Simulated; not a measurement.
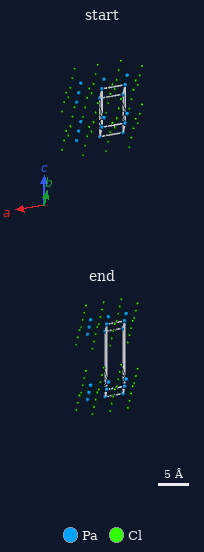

The structure of crystalline PaCl₂ (built on the CdI2 type) (coarse preliminary run) before (top) and after (bottom) a relaxation, at one scale.

A ball-and-stick model of the cell of the calculation, repeated 2 × 2 × 1 with one cell outlined, seen from a free direction.

Method: DFT PBEsol, scalar-relativistic, plane waves, PAW.

Input file:
```yaml
crystal:
  lattice:
    - [4.4041587836, 0.0, 0.0]
    - [-2.2020793918, 3.8141133889, 0.0]
    - [0.0, 0.0, 7.1048221887]
  atoms:
    - { symbol: Pa, position: [0.0, 0.0, 0.0], spin: 2.19 }
    - { symbol: Cl, position: [0.3333333333, 0.6666666667, 0.252] }
    - { symbol: Cl, position: [0.6666666667, 0.3333333333, 0.748] }
basis:
  ecutwfc: 420
  ecutrho_ratio: 4
kpoints:
  mp_grid: { grid: [6, 6, 4] }
hamiltonian:
  xc: pbesol
scf:
  occupations: { method: gaussian, width: 0.05 }
  lower_state_search: "off"
output:
  forces: true
  stress: true
  eigenvalues: true
  populations: true
magnetization:
  spin_polarized: true
relax:
  f_tol: 0.04
  max_steps: 40
  cell: { stress_tol: 0.4, fix: [volume] }
checkpoint:
  read: start.run
  write: ck
  compress: false
  write_wavefunctions: false
  write_every: 100000
```

Launched with:
```bash
dft run input.yaml --threads 4 --pin off --max-ram 8192MiB --backend cpu --events-out ev --progress --plain --runs-dir out
```

Describe what moved and what it gained.

Answer. The largest moves relative to the cell, 1.08 Å, are those of Cl2 and Cl3. Cl2 goes along −c. Pa stays in place. The drawn cell changes at constant volume: a = b 4.404 → 3.375 Å (−23.4 %), c 7.105 → 12.100 Å (+70.3 %). Among the contacts that change: Pa1–Pa1 4.404 → 3.375 Å, Pa1–Cl2 3.110 → 2.768 Å. Bond angles that change, for instance: Cl2–Pa1–Cl3 89.8° → 104.9°, Cl2–Pa1–Cl2 90.2° → 75.1°, Pa1–Cl2–Pa1 90.2° → 75.1°. The space group stays P-3m1 (No. 164). Over 15 accepted moves (17 points after the start) the energy falls by 861 meV per atom. The largest force component goes from 1 to 0.011 eV/Å. The pressure goes from −9.08 to −0.09 GPa. At 2 points the geometry stayed and the basis and grid were re-selected for the new cell (energy shift of 94.6 meV per atom at most each time). The run may lie on a higher electronic state than the lowest, so the end point isn't shown to be the ground-state structure. Cost: 41 s on 4 threads of Intel(R) Xeon(R) Platinum 8488C (Sapphire Rapids) (shared host), peak memory 0.7 GiB.
